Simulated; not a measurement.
A series of calculations on CH$_{5}$BN

**1. Relaxation**

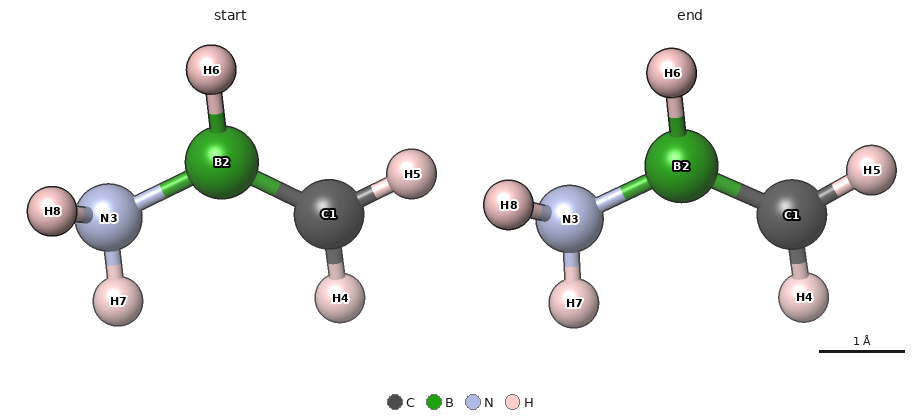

The structure of CH5BN (charge −1) before (left) and after (right) a relaxation, at one scale.

A ball-and-stick model, seen at a tilt.

The run was meant to prepare an end point of a later path (inversion) calculation, from a guessed geometry; whether the relaxed structure still is that end point isn't judged here.

Theory: RKS PBE0-D4/def2-TZVP. Set-up: no spin polarisation; force threshold 0.015 eV/Å; at most 40 steps.

Q: Summarise the run.

A: Over 5 accepted moves (6 points after the start) the energy falls by 0.66 kcal/mol. Largest force component: 0.84 eV/Å at the start, 0.0091 eV/Å at the end. The line search rejected the trial step at point 3 of the run, counted from 0. H8 moves most after the best rigid fit: 0.10 Å. Largest moves by element: H 0.10 Å, B 0.04 Å, C 0.04 Å, N 0.03 Å. Among the contacts that change: B2–N3 1.523 → 1.493 Å, C1–B2 1.436 → 1.458 Å, B2–H6 1.218 → 1.229 Å, C1–H5 1.097 → 1.091 Å. Bond angles that change, for instance: B2–N3–H7 111.2° → 113.8°, H4–C1–H5 110.7° → 113.1°, B2–N3–H8 112.5° → 114.9°. The run took 9.7 s on 2 threads of Intel(R) Xeon(R) Platinum 8488C (Sapphire Rapids), on a shared host, peak memory 0.21 GiB.

Limits of the set-up: the basis has no diffuse functions, which an anion needs.

**2. Relaxation**

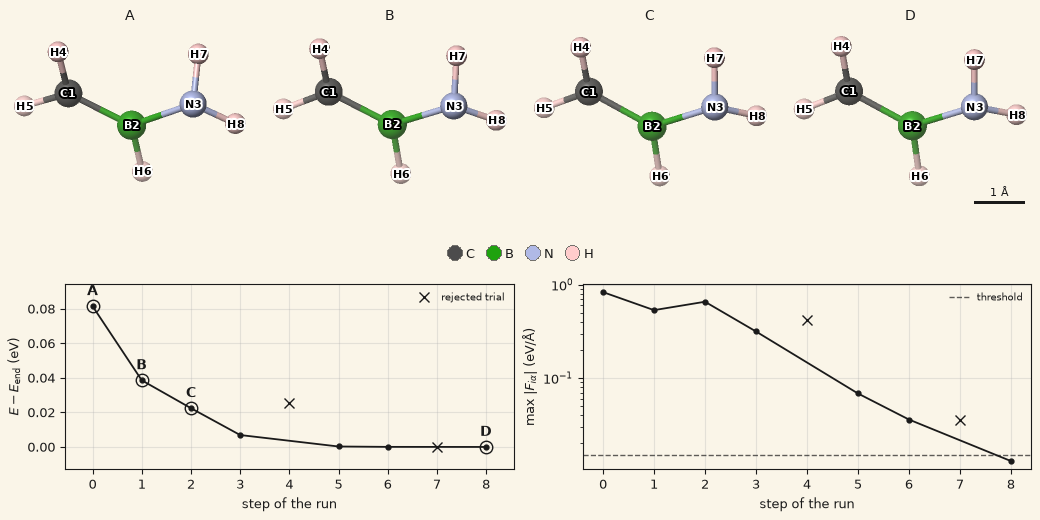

Frames of a relaxation of CH5BN (charge −1), marked on the history of the run. A ball-and-stick model, seen at a tilt.

The run was meant to prepare an end point of a later path (inversion) calculation, from a guessed geometry; whether the relaxed structure still is that end point isn't judged here.

These are results of RKS PBE0-D4/def2-TZVP, not measurements. (no spin polarisation; force threshold 0.015 eV/Å; at most 40 steps)

Question: Describe the path.

Answer: After 6 accepted moves (8 points after the start) the energy has fallen by 0.082 eV. Largest force component: 0.83 eV/Å at the start, 0.013 eV/Å at the end. The line search rejected the trial steps at points 4, 7 of the run, counted from 0. The atom that moves furthest after the best rigid fit is H7 (0.32 Å). By element the largest moves are H 0.32 Å, N 0.08 Å, C 0.06 Å, B 0.02 Å. Near-neighbour distances that change, for instance: B2–N3 1.523 → 1.493 Å, C1–B2 1.436 → 1.458 Å, B2–H6 1.218 → 1.229 Å, C1–H5 1.097 → 1.091 Å. Among the angles between lasting bonds that change: B2–N3–H7 111.2° → 113.8°, H4–C1–H5 110.7° → 113.2°, B2–N3–H8 112.5° → 114.9°. Among other motions, groups turn about B2–N3 by about 25°. From step 0 to 1: H7 moves most (0.16 Å), energy −0.043 eV. From step 1 to 2: H8 moves most (0.14 Å), energy −0.016 eV. From step 2 to 8: H7 moves most (0.05 Å), energy −0.022 eV.

| step | E − E(0), eV | largest force component, eV/Å | note |
| --- | --- | --- | --- |
| 0 | 0.0000 | 0.8333 |  |
| 1 | -0.0429 | 0.5346 |  |
| 2 | -0.0591 | 0.6576 |  |
| 3 | -0.0746 | 0.3159 |  |
| 4 | -0.0562 | 0.4168 | rejected |
| 5 | -0.0812 | 0.0685 |  |
| 6 | -0.0815 | 0.0361 |  |
| 7 | -0.0814 | 0.0360 | rejected |
| 8 | -0.0815 | 0.0130 |  |

Limits of the set-up: the basis has no diffuse functions, which an anion needs.

**3. Path**

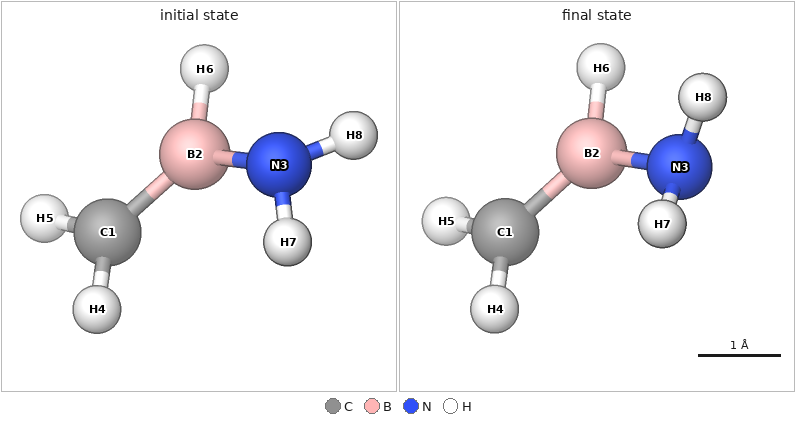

The two relaxed end points of a path for CH₅BN (charge −1). The picture is a ball-and-stick view, seen from a free direction.

The calculation used RKS PBE0-D4/def2-TZVP.

Run with 5 movable images; climbing image; force threshold 0.05 eV/Å; iteration limit 60.

Start:
```xyz
8

C    -0.8429    0.7094   -0.6701
B    -0.0424    0.2121    0.4430
N     0.7239   -1.0691    0.4563
H    -0.9337    0.1978   -1.6347
H    -1.4418    1.6189   -0.6092
H     0.0397    0.8173    1.5098
H     0.9043   -1.4463   -0.4653
H     1.5929   -1.0401    0.9703
```

End:
```xyz
8

C    -0.8724    0.6861   -0.6553
B     0.0593    0.2908    0.3947
N     1.0738   -0.7993    0.2870
H    -0.9415    0.1901   -1.6299
H    -1.5499    1.5351   -0.5571
H     0.1048    0.8686    1.4787
H     0.8889   -1.4578   -0.4588
H     1.2370   -1.3136    1.1407
```

> What barrier does the band find between them, and by what path?

The barrier is about 1.16 kcal/mol in both directions, with image 3 at the top; the ends have the same energy. The motion is an umbrella inversion at N3. No bond forms or breaks between the ends. Among the angles between lasting bonds that change up to the highest image: B2–N3–H8 114.9° → 123.7°, B2–N3–H7 113.8° → 122.1°. The band converged in 6 iterations, with a climbing image at the top. At the top, the vibrational analysis gives one imaginary mode (431i cm⁻¹), as a transition state must have.

Energies of the converged images:

```csv
image,path (Å),E (kcal/mol)
0,0.00,0.00
1,0.14,0.17
2,0.27,0.78
3,0.41,1.16
4,0.54,0.77
5,0.68,0.16
6,0.82,0.00
```

The geometry at the top of the path:

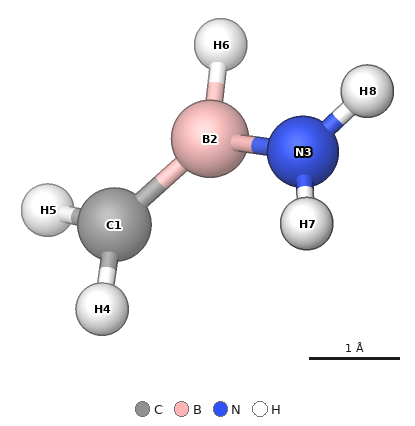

Limits of the set-up: the basis has no diffuse functions, which an anion needs.

Cost: 36 s on 2 threads of Intel(R) Xeon(R) Platinum 8488C (Sapphire Rapids), on a shared host, peak memory 0.21 GiB.
